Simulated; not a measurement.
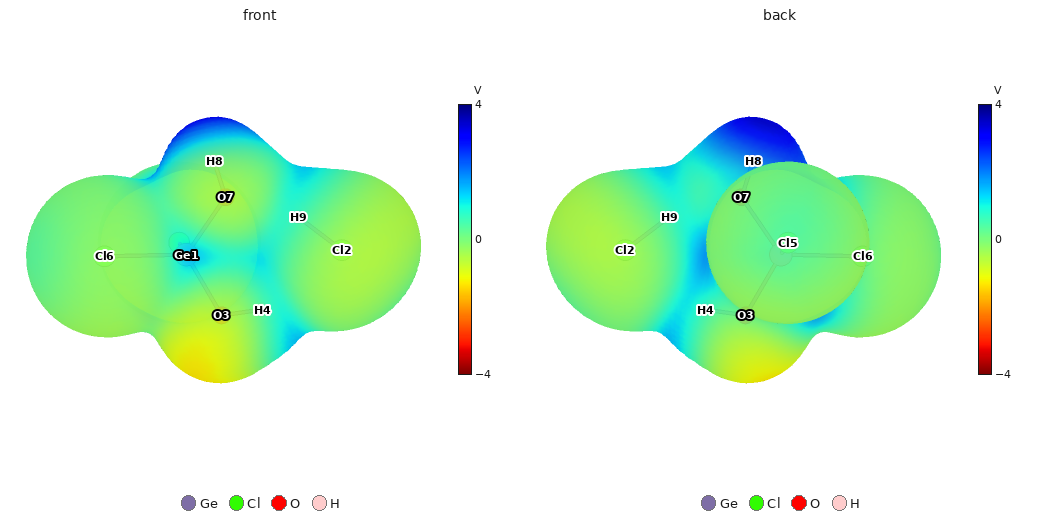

Figure. Cl2GeH2O2···HCl. The electrostatic potential painted on the density surface at 0.002 e/bohr³, seen from the front and from behind; the colour scale runs from red (negative) to blue (positive).

These are results of an electronic-structure code, RKS PBE0/def2-SVP, not measurements.

| atom | x (Å) | y (Å) | z (Å) |
| --- | --- | --- | --- |
| Ge | -0.4909 | -0.2296 | -0.7348 |
| Cl | 0.3256 | 0.1749 | 2.9160 |
| O | 1.1296 | -0.4926 | -0.1769 |
| H | 1.2313 | -0.2410 | 0.7585 |
| Cl | -0.8634 | 1.7637 | -1.4055 |
| Cl | -0.9033 | -1.5726 | -2.3257 |
| O | -1.5714 | -0.5407 | 0.6452 |
| H | -2.4825 | -0.2523 | 0.5055 |
| H | -0.6912 | -0.1916 | 2.1703 |

> Which sites attract a positive test charge, and which a negative one?

A positive charge is drawn to the negative regions and a negative charge to the positive ones. The most negative region (about −1.3 V) lies over O3, the most positive (about +3.3 V) over H8. Cl6 shows a σ-hole: about +0.3 V at the tip opposite its bond, against about −0.1 V on its flanks. O3 is a likely acceptor of a hydrogen bond.

The PBE0/def2-SVP relaxation behind this (9 atoms in its input) took 42 s on 4 threads of Arm Neoverse V1, with a peak memory of 0.38 GiB. The command was `dft run input.yaml --threads 4 --pin off --max-ram 5120MiB --backend cpu --events-out ev --progress --plain --runs-dir out`. The host was shared, and the program was a development build.
